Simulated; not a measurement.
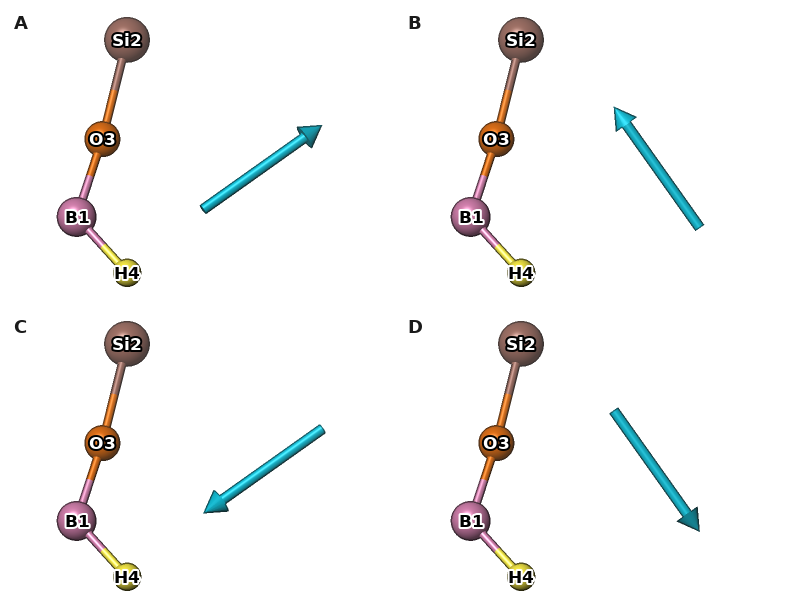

The same molecule four times, each with an arrow. The geometry was computed by an optimisation with PBE0-D4/def2-TZVP. No frequency run is at hand to confirm it as a minimum. Method: RKS PBE0-D4/def2-TZVP.

Which arrow points along the dipole moment, from the negative to the positive end?

Answer. A. The dipole moment is 1.27 D; it points from the side of B1, H4 to the side of Si2 (the outermost atoms at the two ends).

The PBE0-D4/def2-TZVP run behind this (4 atoms in its input) took 8.5 s on 2 threads of Arm Neoverse V1. The host was shared, and the program was a development build.
